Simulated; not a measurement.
# CH₂Cl₃In (SMILES [Cl][InH][CH](Cl)Cl): what the fields show

Input

```
crystal:
  periodic: [false, false, false]
  atoms:
    - {symbol: C, position_ang: [-1.799362, 0.021782, -2.564405]}
    - {symbol: Cl, position_ang: [-2.088000, 1.775410, 0.726425]}
    - {symbol: Cl, position_ang: [-0.271153, -0.919255, -2.195953]}
    - {symbol: Cl, position_ang: [-1.453804, 1.650649, -3.160071]}
    - {symbol: In, position_ang: [-2.685308, -0.097286, -0.570550]}
    - {symbol: H, position_ang: [-3.563637, -1.348105, 0.196338]}
    - {symbol: H, position_ang: [-2.298855, -0.533346, -3.368314]}
basis:
  gaussian: {orbitals: def2-TZVPD}
hamiltonian: {xc: {name: PBE0}}
output: {forces: true, orbitals: {seedname: orbitals}}
```

Run with:

```sh
dft run input.yaml --threads 2 --pin off --max-ram 4350MiB --events-out events.jsonl --progress --plain --runs-dir runs
```

Geometry: r2SCAN-D4/def2-SVP; core potentials replace the inner electrons of In.

These are results of isolated molecule in a Gaussian basis; Kohn-Sham density functional theory, functional PBE0, not measurements.

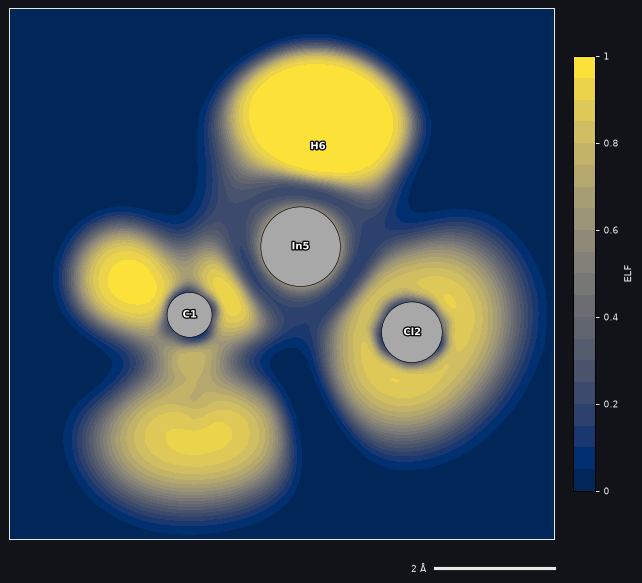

Figure 1. ELF on the plane of atoms C1, In5 and Cl2. Grey discs cover the atomic cores.

**What do the fields say about this system?**

- Atoms in the plane: C, Cl, In and H.
- C–In (2.19 Å): the ELF peaks at about 0.95 in the valence shell of C, 0.7 Å from its nucleus, and drops to about 0.20 between the two atoms.
- In–Cl (2.35 Å): the ELF peaks at about 0.80 in the valence shell of Cl, 0.8 Å from its nucleus, and drops to about 0.15 between the two atoms.
- In–H (1.71 Å): the ELF climbs to about 1 towards the hydrogen.
- The ELF also peaks beside Cl4 and Cl2, away from the bonds: lone-pair regions.

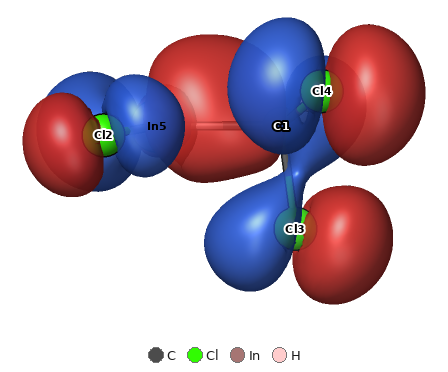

Figure 2. The HOMO at ±0.06 Å⁻³ᐟ² (blue and red are the two phases), seen from one side.

**Describe this orbital and give its energy.**

Its weight (Hirshfeld) is mainly on Cl4 (about 25 %), C1 (about 20 %), Cl3 (about 20 %), In5 (about 15 %) and Cl2 (about 5 %). Its energy is −7.80 eV.

Cost: the run behind this (7 atoms in its input) took 7.5 s on 2 threads of Intel Xeon 6975P-C (Granite Rapids). The host was shared, so the time is rough. The program was a development build.
